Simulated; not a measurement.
# Pd(100) / 5.0 Å / 7 layers Au(100) / 5.0 Å / Pd(100) under bias, part 2 of 2

Does scattering inside the middle film matter for Pd(100) / 5.0 Å / 7 layers Au(100) / 5.0 Å / Pd(100)?

unnamed code; plane-wave DFT, PBE, PAW files; density and current solved under bias between two reservoirs (Landauer), atoms on ideal sites; PAW set soft_1.

So far. Step 2 (With a voltage probe of 50 meV): The biased cycles converged, and the potential of a lead differs from one period to the next by at most 45 meV, within some hundredths of an eV as wanted.

### Step 3. Coherent transport alone

The probe is taken away, which leaves coherent transport: elastic scattering and the film's resonances stay, the loss of phase and energy in the film goes, and states bound in the film are filled by rule, by the side they lie on.

input.yaml

```yaml
crystal:
  lattice:
    - [2.7505039575, 0.0, 0.0]
    - [0.0, 2.7505039575, 0.0]
    - [0.0, 0.0, 84.1265458608]
  atoms:
    - { symbol: Pd, position: [0.0, 0.0, 0.0832079806] }
    - { symbol: Pd, position: [0.5, 0.5, 0.1063267237] }
    - { symbol: Pd, position: [0.0, 0.0, 0.1294454668] }
    - { symbol: Pd, position: [0.5, 0.5, 0.1525642099] }
    - { symbol: Pd, position: [0.0, 0.0, 0.175682953] }
    - { symbol: Pd, position: [0.5, 0.5, 0.1988016961] }
    - { symbol: Pd, position: [0.0, 0.0, 0.2219204391] }
    - { symbol: Pd, position: [0.5, 0.5, 0.2450391822] }
    - { symbol: Pd, position: [0.0, 0.0, 0.2681579253] }
    - { symbol: Pd, position: [0.5, 0.5, 0.2912766684] }
    - { symbol: Pd, position: [0.0, 0.0, 0.3143954115] }
    - { symbol: Pd, position: [0.5, 0.5, 0.3375141545] }
    - { symbol: Pd, position: [0.0, 0.0, 0.3606328976] }
    - { symbol: Au, position: [0.5, 0.5, 0.4200671695] }
    - { symbol: Au, position: [0.0, 0.0, 0.4467114463] }
    - { symbol: Au, position: [0.5, 0.5, 0.4733557232] }
    - { symbol: Au, position: [0.0, 0.0, 0.5] }
    - { symbol: Au, position: [0.5, 0.5, 0.5266442768] }
    - { symbol: Au, position: [0.0, 0.0, 0.5532885537] }
    - { symbol: Au, position: [0.5, 0.5, 0.5799328305] }
    - { symbol: Pd, position: [0.0, 0.0, 0.6393671024] }
    - { symbol: Pd, position: [0.5, 0.5, 0.6624858455] }
    - { symbol: Pd, position: [0.0, 0.0, 0.6856045885] }
    - { symbol: Pd, position: [0.5, 0.5, 0.7087233316] }
    - { symbol: Pd, position: [0.0, 0.0, 0.7318420747] }
    - { symbol: Pd, position: [0.5, 0.5, 0.7549608178] }
    - { symbol: Pd, position: [0.0, 0.0, 0.7780795609] }
    - { symbol: Pd, position: [0.5, 0.5, 0.8011983039] }
    - { symbol: Pd, position: [0.0, 0.0, 0.824317047] }
    - { symbol: Pd, position: [0.5, 0.5, 0.8474357901] }
    - { symbol: Pd, position: [0.0, 0.0, 0.8705545332] }
    - { symbol: Pd, position: [0.5, 0.5, 0.8936732763] }
    - { symbol: Pd, position: [0.0, 0.0, 0.9167920194] }
kpoints:
  mp_grid: { grid: [7, 7, 1] }
hamiltonian:
  xc: pbe
  pseudopotentials: { kind: paw, paw: { folder: soft_1 } }
scf:
  occupations: { method: fermi_dirac, width: 0.1 }
  max_iter: 80
output:
  current_voltage:
    leads: [[5, 7], [25, 27]]
    bias: [0.5]
    kmesh: [14, 14]
    de: 0.036
    electrode_ends: [12, 20]
  write_potential: true
  write_density: true
  volumetric_format: npy
```

On the command line:

```console
$ dft run input.yaml --threads 4 --pin off --max-ram 15360MiB --backend cpu --events-out ev --progress --plain --runs-dir out
```

Numbers of over 12 decimals in the logs are rounded to 6 here.

Log:

```text
[...]
Crystal: 33 atoms, lattice volume = 636.440 Å³
Basis set: ecut = 420 eV, 12709 PW (Γ)
Bands: 361, of which v1, the nominal top of the filled ones, is band 301 counted from 1 (300 counted from 0)
Symmetry: 16 space group operations
[...]
k-points: 10 of 49
[...]
SCF iter   1: F=—  HF=-273379.754557 eV  |F-HF|=—  |Δ(HF+E_count)|=         —  Δρ=1.36e-1  dr2=1.28e3  ethr=3.10e-3  ⟨swp⟩=5.3  Hψ=12464  notcnv=0  defer=193
[...]
SCF iter  14: F=-273350.820902 eV  HF=-273350.820902 eV  |F-HF|=4.46e-8  |Δ(HF+E_count)|=  3.49e-10  Δρ=1.43e-6  dr2=4.68e-8  ethr=1.66e-11  ⟨swp⟩=12.6  Hψ=14704  notcnv=0
SCF 1 converged in 14 iterations: F = -273350.820902 eV  dr2 = 4.68e-8
[...]
bias +0 V, iteration  1: dr2 4.32e-1 eV, mean Fermi level 14.5938 eV
bias +0 V, iteration  2: dr2 1.89e-2 eV, mean Fermi level 14.5875 eV
bias +0 V, iteration  3: dr2 7.56e-3 eV, mean Fermi level 14.5951 eV
bias +0 V, iteration  4: dr2 1.01e-3 eV, mean Fermi level 14.5918 eV
bias +0 V, iteration  5: dr2 1.83e-4 eV, mean Fermi level 14.5928 eV
bias +0 V, iteration  6: dr2 3.00e-5 eV, mean Fermi level 14.5929 eV
bias +0 V, iteration  7: dr2 4.35e-6 eV, mean Fermi level 14.5927 eV
bias +0 V, iteration  8: dr2 7.23e-7 eV, mean Fermi level 14.5927 eV
bias +0 V, iteration  9: dr2 1.58e-7 eV, mean Fermi level 14.5927 eV
bias +0 V, iteration 10: dr2 2.17e-8 eV, mean Fermi level 14.5927 eV
bias +0.5 V, iteration  1: dr2 3.96e3 eV, mean Fermi level 14.6660 eV
bias +0.5 V, iteration  2: dr2 1.14e3 eV, mean Fermi level 14.5968 eV
bias +0.5 V, iteration  3: dr2 3.75e0 eV, mean Fermi level 14.6084 eV
bias +0.5 V, iteration  4: dr2 7.59e0 eV, mean Fermi level 14.5995 eV
bias +0.5 V, iteration  5: dr2 7.79e-2 eV, mean Fermi level 14.5963 eV
bias +0.5 V, iteration  6: dr2 2.18e-1 eV, mean Fermi level 14.5961 eV
bias +0.5 V, iteration  7: dr2 1.26e-1 eV, mean Fermi level 14.5964 eV
bias +0.5 V, iteration  8: dr2 6.26e-4 eV, mean Fermi level 14.5967 eV
bias +0.5 V, iteration  9: dr2 3.87e-3 eV, mean Fermi level 14.5969 eV
bias +0.5 V, iteration 10: dr2 8.94e-5 eV, mean Fermi level 14.5970 eV
bias +0.5 V, iteration 11: dr2 8.09e-6 eV, mean Fermi level 14.5970 eV
bias +0.5 V, iteration 12: dr2 2.35e-6 eV, mean Fermi level 14.5969 eV
bias +0.5 V, iteration 13: dr2 9.37e-7 eV, mean Fermi level 14.5969 eV
bias +0.5 V, iteration 14: dr2 2.37e-7 eV, mean Fermi level 14.5969 eV
bias +0.5 V, iteration 15: dr2 9.90e-8 eV, mean Fermi level 14.5969 eV
transmission: 238 of 2376 steps passed
transmission: 476 of 2376 steps passed
[...]
transmission: 2520 of 2520 steps passed
[...]
SCF converged after 14 iterations
Free energy (F): -273350.820902 eV
[...]
Internal energy: -273349.081473 eV  (E = F + TS)
E sigma→0 (E₀):  -273349.951187 eV
Entropy (-TS):   -1.739429 eV (-52.710 meV/atom)
Fermi energy:    14.589356 eV
[...]
--- Band table (eV; the first three rows and the last of 10) ---
  k-point 0: bands = [... 297 lower, 14.2235, 14.2235, 14.2469, 14.2469, 14.3643, 14.3643, 14.3665, 14.4531, ... 56 higher]
  k-point 1: bands = [... 297 lower, 14.0227, 14.0284, 14.0284, 14.0583, 14.1869, 14.1869, 14.2628, 14.2628, ... 56 higher]
  k-point 2: bands = [... 297 lower, 14.1382, 14.1789, 14.1789, 14.3235, 14.3235, 14.3754, 14.3754, 14.4544, ... 56 higher]
  k-point 9: bands = [... 297 lower, 15.5996, 16.4911, 17.0307, 17.0308, 17.5130, 17.5856, 17.5869, 18.0523, ... 56 higher]
--- Current–voltage curve ---
[...]
electrodes : end at 30.34 and 53.79 Å
  density    : 404 bands, filled at a thermal energy of 1.000e-1 eV; current at 300 K
[...]
At 0 V the conductance is 1.6205e-6 S, 2.1420e13 S/m².
  At 0.5 V, more electrons lie in bound states, which couple to no lead and are filled by their side, than have moved since 0 V: before a thin film that holds them the field can be low. See output.current_voltage.electrode_ends.
```

The job ended after 20 min (4 threads of Arm Neoverse V1, shared host; peak memory 6.8 GiB; 69 min of CPU time).

Numbers from this step:

```
conductance at 0 V                        : 2.14e13 S/m²
conductance at 0 V per cell               : 0.02091 G₀
current at 0.5 V                          : 1.10e-6 A
voltage drop at 0.5 V                     : 0.4967 V
I/V at the lowest positive bias, per cell : 0.02848 G₀
```

Cell area 7.565 Å². Table of current through one cell, I by bias:

| bias (V) | current through one cell, I (μA) |
| --- | --- |
| 0.000 | 0 |
| 0.500 | 1.10 |

Curves for up to five of the biases; the window between the two Fermi levels is ±V/2. Transmission per spin, zone mean against energy, zero at the mean Fermi level; read off at these points:

| energy (eV) | 0 V | 0.5 V |
| --- | --- | --- |
| -0.540 | - | 0.0321 |
| -0.468 | - | 0.0194 |
| -0.360 | - | 0.0123 |
| -0.288 | 0.0250 | 0.0208 |
| -0.216 | 0.0521 | 0.0121 |
| -0.108 | 0.0488 | 0.0123 |
| -0.036 | 0.0119 | 0.0115 |
| 0.000 | 0.0140 | 0.0215 |
| 0.036 | 0.0303 | 0.0466 |
| 0.072 | 0.0448 | 0.0361 |
| 0.108 | 0.0305 | 0.0419 |
| 0.144 | 0.0451 | 0.0295 |
| 0.216 | 0.0539 | 0.0535 |
| 0.288 | 0.0221 | 0.0197 |
| 0.360 | - | 0.0243 |
| 0.468 | - | 0.0288 |
| 0.540 | - | 0.0439 |

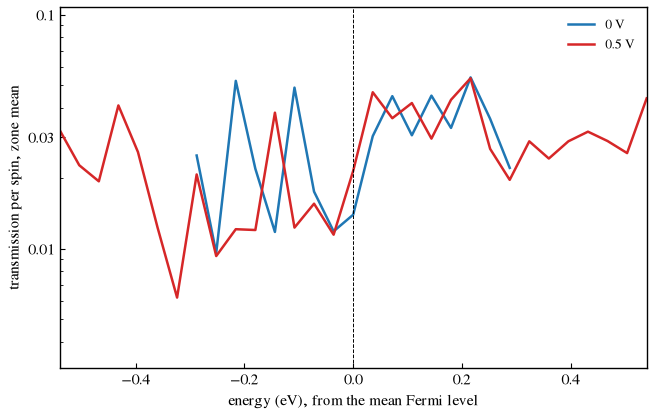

Transmission per spin, zone mean against energy.

Open channels of the leads at 0 V, zone mean against energy, zero at the Fermi level:

| energy (eV) | channels left | channels right |
| --- | --- | --- |
| -0.288 | 2.24 | 2.24 |
| -0.252 | 2.27 | 2.27 |
| -0.216 | 2.51 | 2.51 |
| -0.180 | 2.41 | 2.41 |
| -0.144 | 2.37 | 2.37 |
| -0.108 | 2.24 | 2.24 |
| -0.072 | 2.09 | 2.09 |
| -0.036 | 1.80 | 1.80 |
| 0.000 | 1.47 | 1.47 |
| 0.036 | 1.19 | 1.19 |
| 0.072 | 1.07 | 1.07 |
| 0.108 | 1.03 | 1.03 |
| 0.144 | 1.05 | 1.05 |
| 0.180 | 1.05 | 1.05 |
| 0.216 | 0.781 | 0.781 |
| 0.252 | 0.791 | 0.791 |
| 0.288 | 0.658 | 0.658 |

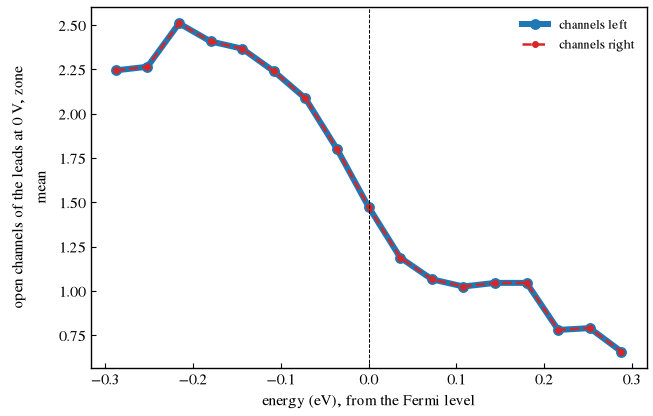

Open channels of the leads at 0 V, zone mean, plotted against energy.

Table of Hartree potential energy less that at 0 V, planar mean, 0.5 V by z:

| z (Å) | Hartree potential energy less that at 0 V, planar mean, 0.5 V (eV) |
| --- | --- |
| 0 | 0.0047 |
| 10 | 0.254 |
| 20 | 0.251 |
| 30 | 0.251 |
| 40 | -0.0376 |
| 50 | -0.0151 |
| 60 | -0.244 |
| 70 | -0.245 |
| 80 | -0.184 |

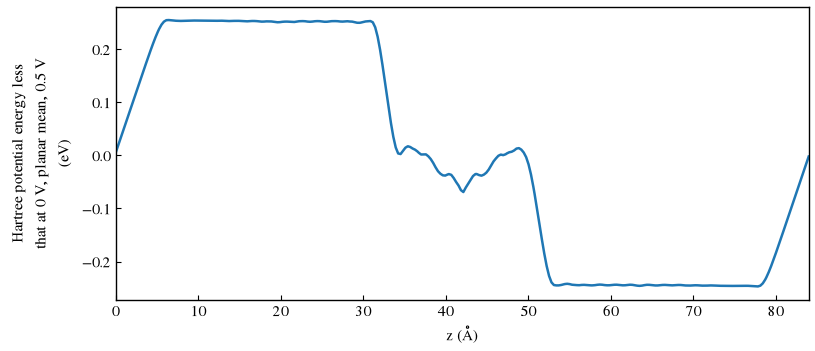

Hartree potential energy less that at 0 V, planar mean, 0.5 V against z.

The conductance at 0 V is 2.1e13 S/m², 13 % under the 2.5e13 S/m² of the last finished run.

### Step 4. What came out

- conductance at 0 V, with the probe: 2.5e13 S/m²
- current density at 0.5 V, with the probe: 1.25e13 A/m²
- voltage drop at 0.5 V, with the probe: 0.497 V

**Reading.** With the voltage probe the junction passes 1.3e13 A/m² at 0.5 V and has a conductance of 2.5e13 S/m² at 0 V. With 0.024 G0 per surface cell the junction is in the tunnelling regime. 99.4 % of the bias falls between the cuts in the two leads at 0.5 V, the rest at the reservoirs. On every other k-point the current with the probe differs by up to 13 % (at 0.5 V), so the mesh isn't converged. On every other k-point the current without the probe differs by up to 2.8 % (at 0.5 V), a sign, though no proof, that the mesh serves. With the voltage probe the current at 0.5 V is 0.858 times that of coherent transport alone; a probe lets electrons enter the film and leave at another wavevector and energy, and it also changes the film's filling under bias. Spin-orbit coupling is left out, which matters for Au. Au(100) is compressed by 4.6 % in plane to fit Pd(100), at its own atomic volume.

[Logs are printed without paths, hosts, clocks, repeated set-up lines and the standing remarks that a program may print on its own settings, such as how far it seeks lower states.]

[Hosts, paths, dates, database ids (printed as entryN), source tags and the programs' standing remarks are cut or masked in the printed files.]
